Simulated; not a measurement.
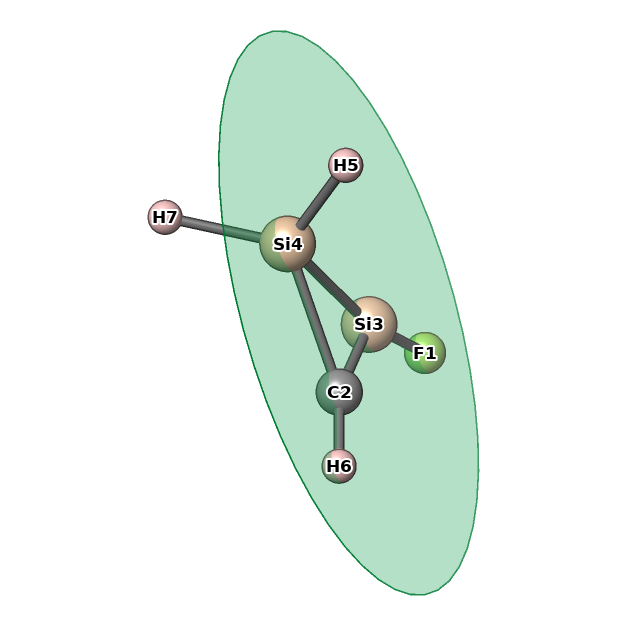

A disc through the centre of mass is drawn in. Distant atoms are faded towards the background colour. The geometry was computed by an optimisation with PBE0-D4/def2-TZVP. No frequency run is at hand to confirm it as a minimum.

Question: Is the plane of the disc a mirror plane of the structure?

Answer: Yes. The reflection leaves F1, C2, Si3, Si4, H6 in place and moves H5 ↔ H7. The point group is Cs.

Time and hardware: the PBE0-D4/def2-TZVP run behind this (7 atoms in its input) took 7 s (wall time) on 2 threads of AMD EPYC 9R45. The host was shared with other jobs. The program was a development build.
